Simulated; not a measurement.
## PbTe(001) slab, 2 layers: phonons and vibrational spectra

How does PbTe(001) slab, 2 layers vibrate, and is this structure a minimum?

Program: an electronic-structure code. Level of theory: DFT LDA, scalar-relativistic, plane waves, PAW; PAW set soft_1. Results are calculated unless marked as measured.

### 1. The structure

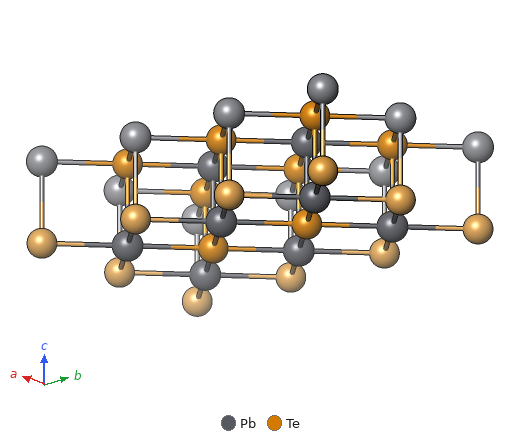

The starting structure, seen from a free direction (lead dark grey, tellurium orange). 1×2×1 cells are drawn. Some periodic images of atoms are drawn too.

The cell holds 4 atoms: 2 Pb and 2 Te. Its edges and angles: a = 4.568 Å, b = 4.568 Å, c = 16.230 Å, α = 90.0°, β = 90.0°, γ = 90.0°. Vacuum lies along c.

Structure file:

```cif
data_structure
_symmetry_space_group_name_H-M 'P 1'
_symmetry_Int_Tables_number 1
_cell_length_a 4.5679
_cell_length_b 4.5679
_cell_length_c 16.2300
_cell_angle_alpha 90.000
_cell_angle_beta 90.000
_cell_angle_gamma 90.000
_cell_volume 338.65
loop_
_atom_site_label
_atom_site_type_symbol
_atom_site_fract_x
_atom_site_fract_y
_atom_site_fract_z
_atom_site_occupancy
Pb1 Pb 0.00000 0.00000 0.40049 1
Pb2 Pb 0.50000 0.50000 0.59951 1
Te3 Te 0.50000 0.50000 0.40049 1
Te4 Te 0.00000 0.00000 0.59951 1
```

### 2. Coarse relaxation

A rough relaxation comes first, because large forces or stress need no tight tolerances yet.

The program solves this slab on a cell height of its own, 30.3 Å, in place of the one typed.

The input, input.yaml:

```yaml
crystal:
  lattice:
    - [3.23, 3.23, 0.0]
    - [-3.23, 3.23, 0.0]
    - [0.0, 0.0, 16.23]
  atoms:
    - { symbol: Pb, position: [0.0, 0.0, 0.400493] }
    - { symbol: Pb, position: [0.5, 0.5, 0.599507] }
    - { symbol: Te, position: [0.5, 0.5, 0.400493] }
    - { symbol: Te, position: [0.0, 0.0, 0.599507] }
  periodic: [true, true, false]
kpoints:
  mp_grid: { grid: [4, 4, 1] }
hamiltonian:
  xc: lda
  pseudopotentials: { kind: paw, paw: { folder: soft_1 }, xc_functional: pbe }
scf:
  occupations: { method: gaussian, width: 0.1 }
output:
  forces: true
  stress: true
  eigenvalues: true
relax:
  adjacent_minimum: "off"
  f_tol: 0.05
  max_steps: 80
  cell: { stress_2d_tol: 0.02 }
```

Run with:

```console
$ dft run input.yaml --threads 4 --pin off --max-ram 16384MiB --backend cpu --events-out ev --progress --plain --runs-dir out
```

Numbers of over 12 decimals in the logs are rounded to 6 here.

Log:

```text
[...]
F+E_penalty+E_count = -36863.63812015 eV   max|allowed force component| = 3.753e-4 eV/Å   (the final SCF, on the basis selected at the relaxed cell)
  cell:  # Å, volume = 614.4104 Å³
    - [3.186250, 3.186250, 0.0]
    - [-3.186250, 3.186250, 0.0]
    - [0.0, 0.0, 30.25999444]
  atoms:
    - { symbol: Pb, position: [0, 0, 0.225047] }
    - { symbol: Pb, position: [0.500000, 0.500000, 0.311305] }
    - { symbol: Te, position: [0.500000, 0.500000, 0.213456] }
    - { symbol: Te, position: [0, 0, 0.322895] }
[key lines of the parts left out:]
SCF converged after 7 iterations
Free energy (F): -36863.638120 eV
Fermi energy:    -4.147357 eV
P = ½ c Tr σ = -0.0070 N/m
```

Run time: 21 s. Hardware: 4 threads of Arm Neoverse V1, shared host; peak memory 0.89 GiB; 79 s of CPU time.

The steps of the relaxation:

| step | energy less that of the first step (eV) | largest force component (eV/Å) | volume (Å³) |
| --- | --- | --- | --- |
| 1 | 0.0000 | 0.8726 | 631.40 |
| 2 | -0.2927 | 0.1338 | 623.05 |
| 3 | -0.3157 | 0.0447 | 620.51 |
| 4 | -0.3198 | 0.0646 | 615.58 |
| 5 | -0.3211 | 0.0091 | 611.49 |
| 6 | -0.3215 | 0.0004 | 614.41 |
| 7* | -0.3207 | 0.0004 | 614.41 |

Relaxation steps marked * repeat the geometry before them on a plane-wave basis chosen anew for their cell, so energy and pressure can jump there.

The run keeps the 16 symmetry operations that it works with, so distortions that break them were not tested.

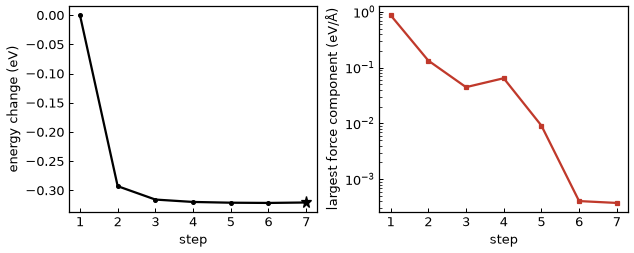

Energy and largest force along the relaxation. Stars mark steps on a basis chosen anew.

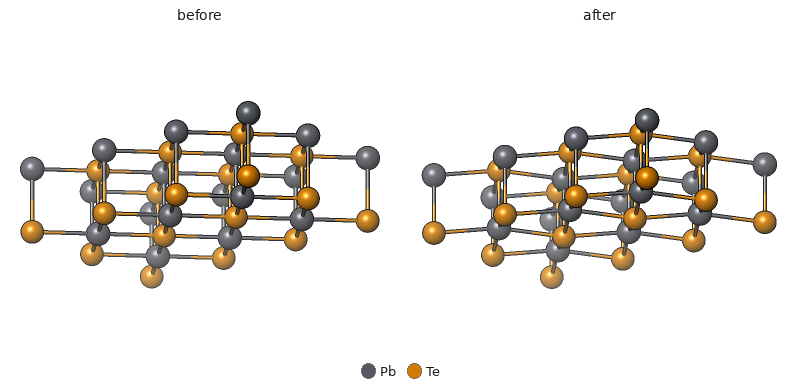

Before and after, at one scale.

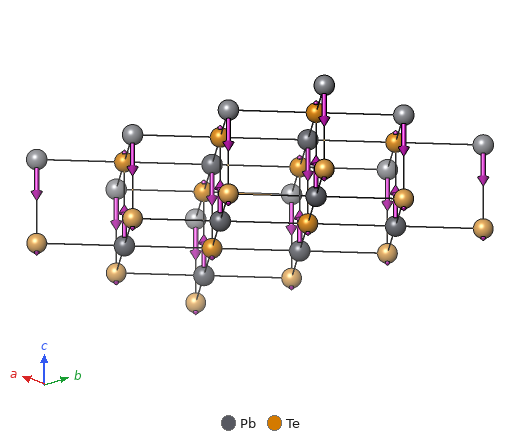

Displacements in the relaxation, exaggerated, measured against the changing cell; the longest in the cell stands for 0.31 Å. 1×2×1 cells are drawn. Some periodic images of atoms are drawn too.

| cell as run | before | after | change |
| --- | --- | --- | --- |
| a (Å) | 4.568 | 4.506 | -1.4 % |
| b (Å) | 4.568 | 4.506 | -1.4 % |

The atoms that moved most (Å, along periodic axes as changes of fractional coordinates times the final cell, across vacuum about the mean position):

| atom | dx | dy | dz | length |
| --- | --- | --- | --- | --- |
| Pb2 | 0.000 | 0.000 | -0.310 | 0.310 |
| Pb1 | 0.000 | 0.000 | 0.310 | 0.310 |
| Te4 | 0.000 | 0.000 | 0.041 | 0.041 |
| Te3 | 0.000 | 0.000 | -0.041 | 0.041 |

The relaxed structure:

```xyz
4
Lattice="3.1863 3.1863 0.0000 -3.1863 3.1863 0.0000 0.0000 0.0000 30.2600" Properties=species:S:1:pos:R:3
Pb    0.0000    0.0000    6.8099
Pb    0.0000    3.1863    9.4201
Te    0.0000    3.1863    6.4592
Te    0.0000    0.0000    9.7708
```

A gap read on the k-mesh alone can miss the band edges.

This step gave:

```
gap on the k-mesh  : 1.600 eV
direct gap on mesh : 1.614 eV
area per atom      : 5.076 Å²
```

The relaxation ends with a largest force component of 3.8e-4 eV/Å.

### 3. Relaxation

The cell and atoms are relaxed, since residual forces and stress would shift the frequencies.

The input, input.yaml:

```yaml
crystal:
  lattice:
    - [3.1862500125, 3.1862500125, 0.0]
    - [-3.1862500125, 3.1862500125, 0.0]
    - [0.0, 0.0, 30.25999444]
  atoms:
    - { symbol: Pb, position: [0.0, 0.0, 0.225046902] }
    - { symbol: Pb, position: [0.5, 0.5, 0.3113048159] }
    - { symbol: Te, position: [0.5, 0.5, 0.2134563488] }
    - { symbol: Te, position: [0.0, 0.0, 0.322895369] }
  periodic: [true, true, false]
kpoints:
  mp_grid: { grid: [6, 6, 1] }
hamiltonian:
  xc: lda
  pseudopotentials: { kind: paw, paw: { folder: soft_1 }, xc_functional: pbe }
scf:
  occupations: { method: gaussian, width: 0.02 }
output:
  forces: true
  stress: true
  eigenvalues: true
  write_density: true
  write_potential: true
  elf: true
  volumetric_format: npy
relax:
  adjacent_minimum: "off"
  f_tol: 0.005
  max_steps: 80
  cell: { stress_2d_tol: 0.02 }
```

Log:

```text
[...]
Crystal: 4 atoms, lattice volume = 614.410 Å³
Basis set: ecut = 420 eV, 12029 PW (Γ)
Bands: 36, of which v1, the nominal top of the filled ones, is band 30 counted from 1 (29 counted from 0)
Symmetry: 16 space group operations
[...]
k-points: 10 of 36
[...]
SCF iter  10: F=-36863.627947 eV  HF=-36863.627947 eV  |F-HF|=8.73e-11  |Δ(HF+E_count)|=   3.02e-9  Δρ=1.79e-7  dr2=1.34e-10  ethr=1.05e-11  ⟨swp⟩=9.3  Hψ=2554  notcnv=0
SCF 1 converged in 10 iterations: F = -36863.627947 eV  dr2 = 1.34e-10
[...]
relax step   1: F+E_penalty+E_count = -36863.62794698 eV  Δ(F+E_penalty+E_count) = +0.000e0 eV  max|allowed force component| = 6.977e-2 eV/Å  Δτ_max = 0.0000 Å  P = -0.005 N/m  Ω = 614.410 Å³  fix = [c, alpha, beta]  reactions: c +0.000 N/m  (10 SCF iters, dr2 threshold 1.00e-7 eV, accepted)
Crystal: 4 atoms, lattice volume = 614.856 Å³
Basis set: ecut = 420 eV, 12045 PW (Γ)
[...]
SCF iter   5: F=-36863.628396 eV  HF=-36863.628396 eV  |F-HF|=6.29e-8  |Δ(HF+E_count)|=   8.09e-7  Δρ=4.57e-6  dr2=1.46e-7  ethr=5.07e-10  ⟨swp⟩=17.4  Hψ=4130  notcnv=0
SCF 2 converged in 5 iterations: F = -36863.628396 eV  dr2 = 1.46e-7
relax step   2: F+E_penalty+E_count = -36863.62839631 eV  Δ(F+E_penalty+E_count) = -4.493e-4 eV  max|allowed force component| = 5.169e-2 eV/Å  Δτ_max = 0.0274 Å  P = -0.044 N/m  Ω = 614.856 Å³  energy of the carried Pulay correction = -2.028e-5 eV  fix = [c, alpha, beta]  reactions: c +0.000 N/m  (5 SCF iters, dr2 threshold 3.04e-7 eV, accepted)
Crystal: 4 atoms, lattice volume = 614.542 Å³
[...]
SCF iter   4: F=-36863.628994 eV  HF=-36863.628994 eV  |F-HF|=1.25e-8  |Δ(HF+E_count)|=   2.15e-7  Δρ=2.41e-6  dr2=4.16e-8  ethr=2.78e-10  ⟨swp⟩=16.6  Hψ=3957  notcnv=0
SCF 3 converged in 4 iterations: F = -36863.628994 eV  dr2 = 4.16e-8
relax step   3: F+E_penalty+E_count = -36863.62899445 eV  Δ(F+E_penalty+E_count) = -5.981e-4 eV  max|allowed force component| = 3.628e-3 eV/Å  Δτ_max = 0.0095 Å  P = -0.006 N/m  Ω = 614.542 Å³  energy of the carried Pulay correction = -5.990e-6 eV  fix = [c, alpha, beta]  reactions: c +0.000 N/m  (4 SCF iters, dr2 threshold 1.67e-7 eV, accepted)
[...]
SCF iter   8: F=-36863.629004 eV  HF=-36863.629004 eV  |F-HF|=1.60e-10  |Δ(HF+E_count)|=  1.60e-10  Δρ=1.22e-8  dr2=2.09e-12  ethr=1.00e-12  ⟨swp⟩=11.8  Hψ=2312  notcnv=0
SCF 4 converged in 8 iterations: F = -36863.629004 eV  dr2 = 2.09e-12
relax step   4: F+E_penalty+E_count = -36863.62900392 eV  Δ(F+E_penalty+E_count) = -9.473e-6 eV  max|allowed force component| = 3.667e-3 eV/Å  Δτ_max = 0.0000 Å  P = -0.006 N/m  Ω = 614.542 Å³  fix = [c, alpha, beta]  reactions: c +0.000 N/m  stress off target by 5.76e-3 N/m on what of the cell is left free  SCF on the basis re-selected at this cell (its energy is not comparable with the rows above)  (8 SCF iters)
basis re-selected at this cell: Δ(F+E_penalty+E_count) = -9.473e-6 eV, ΔP = -0.000 N/m vs the last step (what re-selecting the basis moved, of the pressure what is left beyond the Pulay correction that the steps carried, after the strain that the cell walked since its last selection, with what the two solves' SCF thresholds leave and, on support functions, any second-order correction that the steps lacked; it is no m [...]
WARN: The output density's exchange-correlation potential varies sharply where the density is thin. Do not read a vacuum level from v_tot or v_xc, or from such a field of the output density. On a cell that repeats whose density bears no net charge and no dipole along the vacuum's axis use v_es (v_loc + v_h of the components); under efield.dipole_correction with no amplitude use v_es + v_field, which holds any externa [...]
SCF converged after 8 iterations
Free energy (F): -36863.629004 eV
[...]
Internal energy: -36863.629004 eV  (E = F + TS)
E sigma→0 (E₀):  -36863.629004 eV
Fermi energy:    -4.082849 eV
[...]
--- Forces (eV/Å), atoms counted from 1 ---
  atom   1  Pb    -0.00000000    -0.00000000     0.00145696
  atom   2  Pb    -0.00000000     0.00000000    -0.00145696
  atom   3  Te     0.00000000     0.00000000     0.00366711
  atom   4  Te    -0.00000000     0.00000000    -0.00366711
  max |Σ_I F_I| component: 2.73e-23 eV/Å
--- 2D stress c σ (N/m, compression-positive) ---
       -0.005755       0.000000       0.000000
        0.000000      -0.005755       0.000000
        0.000000       0.000000       0.000000
  P = ½ c Tr σ = -0.0058 N/m
--- Band table (eV; the first three rows and the last of 10) ---
  k-point 0: bands = [... 26 lower, -7.2871, -6.2324, -6.2324, -5.5629, -2.8057, -1.0819 (-1.0819°), -0.7550 (-0.7558°), -0.2587, ... 2 higher]
  k-point 1: bands = [... 26 lower, -6.9223, -6.0276, -5.7151, -5.6185, -2.9854, -1.4526 (-1.4526°), -1.2556 (-1.2555°), -0.8746, ... 2 higher]
  k-point 2: bands = [... 26 lower, -6.2683, -5.8080, -5.5441, -4.8246, -3.1270, -3.0645, -2.7319, -2.0171, ... 2 higher]
  k-point 9: bands = [... 26 lower, -7.8509, -7.8509, -6.2912, -6.2912, -1.6764, -1.6764, -0.9373, -0.9373, ... 2 higher]
  ° read free of the cell's end (the report's vacuum.weakly_bound_levels)
--- Relaxed structure (3 steps of the walk, 3 accepted, 1 SCFs on fresh bases) ---
[...]
cell:  # Å, volume = 614.5419 Å³
    - [3.186591, 3.186591, 0.0]
    - [-3.186591, 3.186591, 0.0]
    - [0.0, 0.0, 30.25999444]
  atoms:
    - { symbol: Pb, position: [0, 0, 0.224458] }
    - { symbol: Pb, position: [0.5, 0.5, 0.311894] }
    - { symbol: Te, position: [0.5, 0.5, 0.213639] }
    - { symbol: Te, position: [0, 0, 0.322713] }
```

Wall time 21 s (4 threads); peak memory 0.96 GiB; 82 s of CPU time.

Step by step:

| step | energy less that of the first step (eV) | largest force component (eV/Å) | volume (Å³) |
| --- | --- | --- | --- |
| 1 | 0.0000 | 0.0698 | 614.41 |
| 2 | -0.0004 | 0.0517 | 614.86 |
| 3 | -0.0010 | 0.0036 | 614.54 |
| 4* | -0.0011 | 0.0037 | 614.54 |

Relaxation steps marked * repeat the geometry before them on a plane-wave basis chosen anew for their cell, so energy and pressure can jump there.

Forces are held to the 16 operations that the run works with; a distortion that breaks them can't arise in this run.

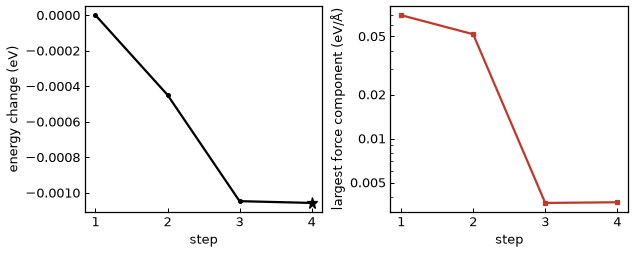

Energy and largest force along the relaxation. Stars mark steps on a basis chosen anew.

| cell as run | before | after | change |
| --- | --- | --- | --- |
| a (Å) | 4.506 | 4.507 | +0.0 % |
| b (Å) | 4.506 | 4.507 | +0.0 % |

The atoms that moved most (Å, along periodic axes as changes of fractional coordinates times the final cell, across vacuum about the mean position):

| atom | dx | dy | dz | length |
| --- | --- | --- | --- | --- |
| Pb1 | 0.000 | 0.000 | -0.018 | 0.018 |
| Pb2 | 0.000 | 0.000 | 0.018 | 0.018 |
| Te3 | 0.000 | 0.000 | 0.006 | 0.006 |
| Te4 | 0.000 | 0.000 | -0.006 | 0.006 |

The relaxed structure:

```xyz
4
Lattice="3.1866 3.1866 0.0000 -3.1866 3.1866 0.0000 0.0000 0.0000 30.2600" Properties=species:S:1:pos:R:3
Pb    0.0000    0.0000    6.7921
Pb    0.0000    3.1866    9.4379
Te    0.0000    3.1866    6.4647
Te    0.0000    0.0000    9.7653
```

Numbers from this step:

```yaml
gap_on_the_k_mesh: 1.483 eV
direct_gap_on_mesh: 1.602 eV
area_per_atom: 5.077 Å²
```

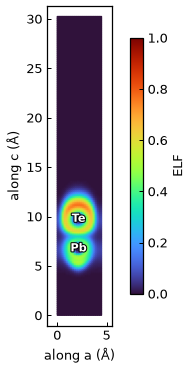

ELF in the ac plane at fractional y = 0.000, with atoms of Pb and Te within 0.2 Å of it. It is the smooth field of the valence electrons, not physical close to the nuclei. The map starts off the cell's origin, so that atoms lie inside it.

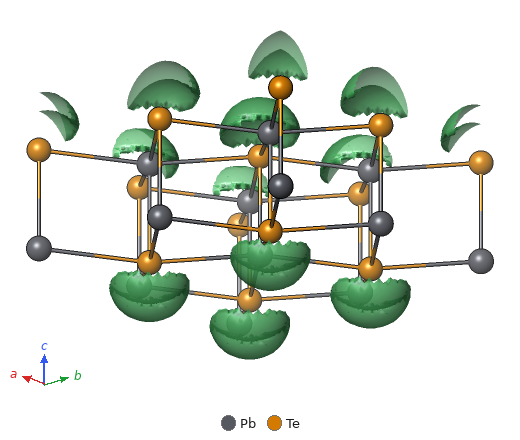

Surface of ELF = 0.69. 2×2×1 cells are drawn.

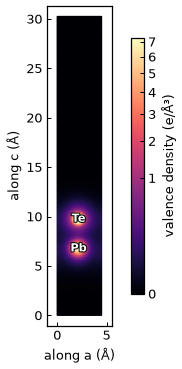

Valence density in the ac plane at fractional y = 0.000, with atoms of Pb and Te within 0.2 Å of it. It is the smooth field of the valence electrons, not physical close to the nuclei. The map starts off the cell's origin, so that atoms lie inside it. The colour scale is stretched toward low values.

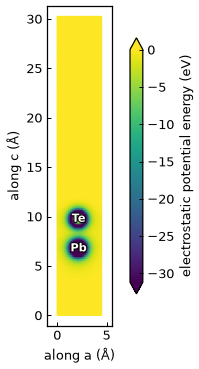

Electrostatic potential energy in the ac plane at fractional y = 0.000, with atoms of Pb and Te within 0.2 Å of it. With pseudopotentials it is smooth inside the atoms' cores, unlike the true potential. The map starts off the cell's origin, so that atoms lie inside it.

### 4. Relaxing to small forces for the phonons

Phonons need a cell at rest on their own settings, so the relaxation is repeated with tight tolerances on forces and stress on the k mesh and occupations of the first response run.

input.yaml, the sections that differ from step 3:

```yaml
crystal:
  lattice:
    - [3.1865910471, 3.1865910471, 0.0]
    - [-3.1865910471, 3.1865910471, 0.0]
    - [0.0, 0.0, 30.25999444]
  atoms:
    - { symbol: Pb, position: [0.0, 0.0, 0.2244577683] }
    - { symbol: Pb, position: [0.5, 0.5, 0.3118939495] }
    - { symbol: Te, position: [0.5, 0.5, 0.2136389719] }
    - { symbol: Te, position: [0.0, 0.0, 0.3227127459] }
  periodic: [true, true, false]
kpoints:
  mp_grid: { grid: [8, 8, 1] }
scf:
  occupations: { method: fixed }
relax:
  adjacent_minimum: "off"
  f_tol: 0.001
  max_steps: 60
  cell: { stress_2d_tol: 0.002 }
# hamiltonian, output: as in step 3
```

Log:

```text
[...]
Crystal: 4 atoms, lattice volume = 614.542 Å³
Basis set: ecut = 420 eV, 12029 PW (Γ)
Bands: 36, of which v1, the nominal top of the filled ones, is band 30 counted from 1 (29 counted from 0)
Symmetry: 16 space group operations
[...]
k-points: 15 of 64
[...]
--- Relaxed structure (4 steps of the walk, 4 accepted, 1 SCFs on fresh bases) ---
[...]
cell:  # Å, volume = 615.2211 Å³
    - [3.188352, 3.188352, 0.0]
    - [-3.188352, 3.188352, 0.0]
    - [0.0, 0.0, 30.25999444]
  atoms:
    - { symbol: Pb, position: [0, 0, 0.224352] }
    - { symbol: Pb, position: [0.5, 0.5, 0.311999] }
    - { symbol: Te, position: [0.5, 0.5, 0.213854] }
    - { symbol: Te, position: [0, 0, 0.322497] }
[key lines of the parts left out:]
SCF converged after 9 iterations
Free energy (F): -36863.625525 eV
Fermi energy:    -4.656761 eV
P = ½ c Tr σ = 0.0016 N/m
```

Elapsed: 37 s, on 4 threads; peak memory 1 GiB.

Relaxation path:

| step | energy less that of the first step (eV) | largest force component (eV/Å) | volume (Å³) |
| --- | --- | --- | --- |
| 1 | 0.0000 | 0.0129 | 614.54 |
| 2 | -0.0001 | 0.0053 | 614.93 |
| 3 | -0.0001 | 0.0023 | 615.21 |
| 4 | -0.0001 | 0.0002 | 615.22 |
| 5* | -0.0001 | 0.0002 | 615.22 |

Relaxation steps marked * repeat the geometry before them on a plane-wave basis chosen anew for their cell, so energy and pressure can jump there.

Forces are held to the 16 operations that the run works with; a distortion that breaks them can't arise in this run.

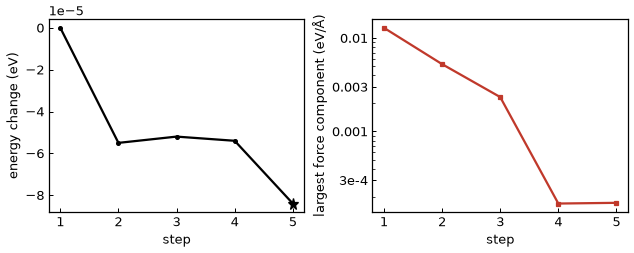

Energy and largest force along the relaxation. Stars mark steps on a basis chosen anew.

| cell as run | before | after | change |
| --- | --- | --- | --- |
| a (Å) | 4.507 | 4.509 | +0.1 % |
| b (Å) | 4.507 | 4.509 | +0.1 % |

This step gave:

```
gap on the k-mesh  : 1.297 eV
direct gap on mesh : 1.297 eV
area per atom      : 5.083 Å²
```

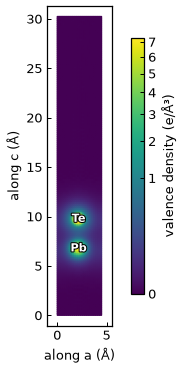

Valence density in the ac plane at fractional y = 0.000, with atoms of Pb and Te within 0.2 Å of it. It is the smooth field of the valence electrons, not physical close to the nuclei. The map starts off the cell's origin, so that atoms lie inside it. The colour scale is stretched toward low values.

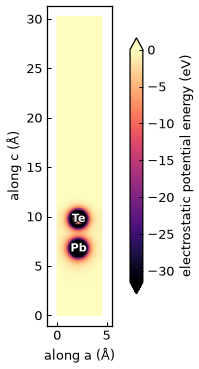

Electrostatic potential energy in the ac plane at fractional y = 0.000, with atoms of Pb and Te within 0.2 Å of it. With pseudopotentials it is smooth inside the atoms' cores, unlike the true potential. The map starts off the cell's origin, so that atoms lie inside it.

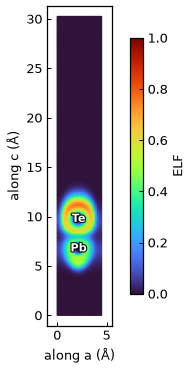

ELF in the ac plane at fractional y = 0.000, with atoms of Pb and Te within 0.2 Å of it. It is the smooth field of the valence electrons, not physical close to the nuclei. The map starts off the cell's origin, so that atoms lie inside it.

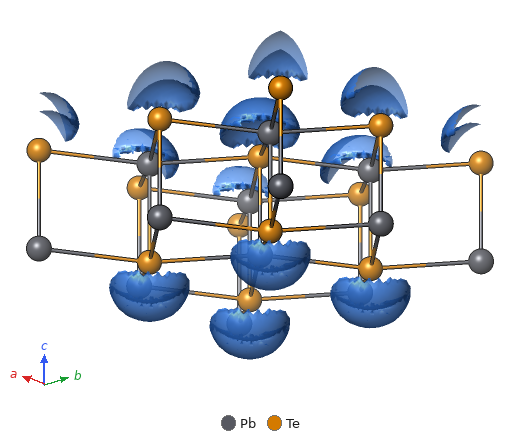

Surface of ELF = 0.69. 2×2×1 cells are drawn.

The largest force component left is 0.17 meV/Å, within the tolerances set.

[end of part 1 of 2]

[Logs are printed without paths, hosts, clocks, repeated set-up lines and the standing remarks that a program may print on its own settings, such as how far it seeks lower states.]

[Hosts, paths, dates, database ids (printed as entryN), source tags and the programs' standing remarks are cut or masked in the printed files.]
